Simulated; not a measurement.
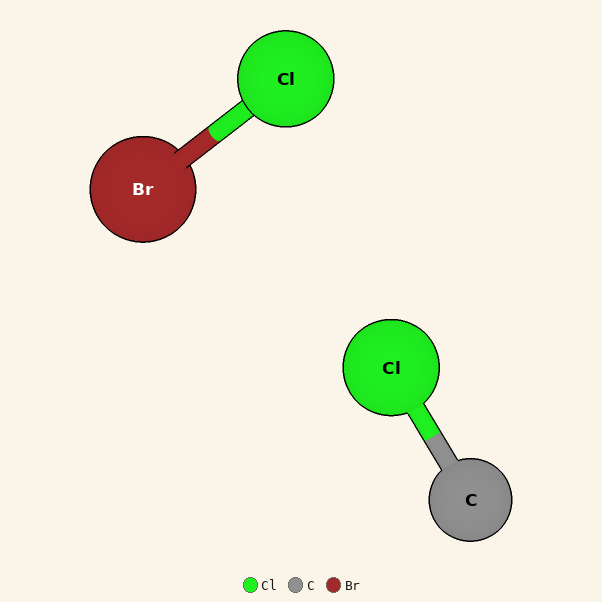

The picture comes from a calculation with the program.

Every bond is drawn as one stick, whatever its order.

State: charge +1, singlet.

Which formula does it have?

CBrCl2(+), 4 atoms: 1 carbon, 1 bromine and 2 chlorine. Judged by distances it falls into 2 fragments: BrCl, CCl.

How many atoms are distinct by symmetry?

4: 1 Cl, 1 C, 1 Cl, 1 Br.

The PBE0-D4/def2-TZVP run behind this (4 atoms in its input) took 35 s on 2 threads of Arm Neoverse V2. The host was shared, so the time is rough. The program was a development build.
